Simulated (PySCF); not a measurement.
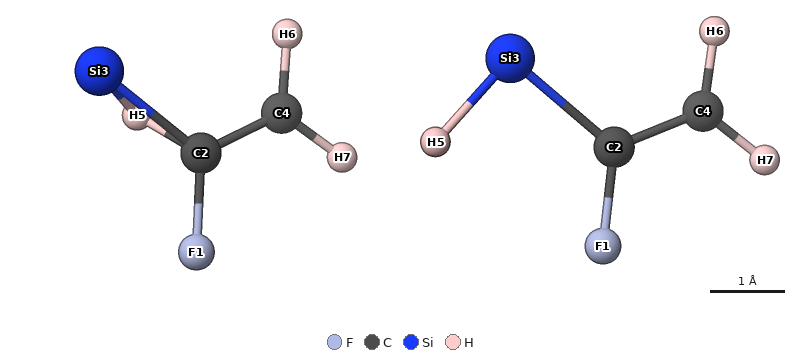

Two geometries of C₂H₃FSi, drawn at one scale. One is the start of a relaxation, the other its converged end. The picture is a ball-and-stick view, seen at a tilt.

Level of theory: RKS PBE-D4/def2-SVP, density fitting in PySCF. 

**Which geometry has the lower energy?**

The right one is the relaxed one. It is one of the separated reactants of a reaction. The largest move after the best rigid fit is that of H5, 1.65 Å. Largest moves by element: H 1.65 Å, Si 0.45 Å, C 0.30 Å, F 0.25 Å. Some distances before and after: C2–H5 1.060 → 2.530 Å, Si3–H5 1.241 → 1.547 Å, C2–Si3 1.885 → 1.911 Å, C2–C4 1.337 → 1.360 Å. Bonds break, among them: C2–H5 (1.06 → 2.53 Å). Among the angles between lasting bonds that change: C2–Si3–H5 31.9° → 93.5°. Groups turn about C2–Si3 by about 90°. The energy falls by 4.652 eV in 38 geometry steps.

Cost: the PySCF run behind this (7 atoms in its input) needed 3.1 min on 2 threads of Intel Xeon Platinum 8581C. The host was shared with other jobs, which can slow a run.
